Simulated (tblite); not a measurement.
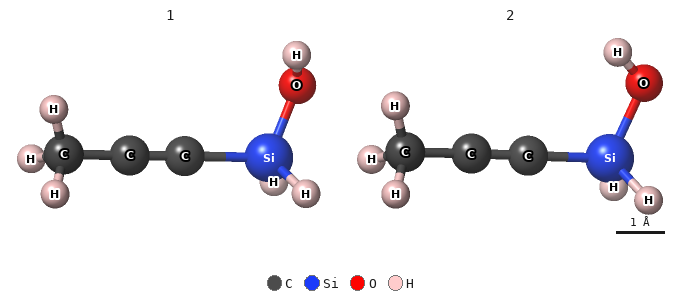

Two geometries of C$_{3}$H$_{6}$OSi, drawn at one scale. One is the start of a relaxation, the other its converged end. Style: ball-and-stick. Shown at a tilt.

Level of theory: GFN2-xTB geometry optimisation, gas phase in tblite. 

Which of the two is the end point?

Answer. Structure 1 is the relaxed one. The largest move after the best rigid fit is that of an H atom, 0.40 Å. Largest moves by element: H 0.40 Å, O 0.22 Å, C 0.07 Å, Si 0.03 Å. Near-neighbour distances that change, for instance: O–Si 1.726 → 1.630 Å, C–H 1.136 → 1.090 Å, C–Si 1.809 → 1.850 Å, C–C 1.241 → 1.205 Å. Among the angles between lasting bonds that change: Si–O–H 111.7° → 122.0°, O–Si–H 110.8° → 101.5°, H–Si–H 106.7° → 114.6°. Groups turn about O–Si by about 40°. The energy falls by 0.351 eV in 58 geometry steps.

The GFN2-xTB geometry optimisation behind this (11 atoms in its input) took 0.23 s on one thread of Arm Neoverse V1, with a peak memory of 0.18 GiB. The host was shared with other jobs.
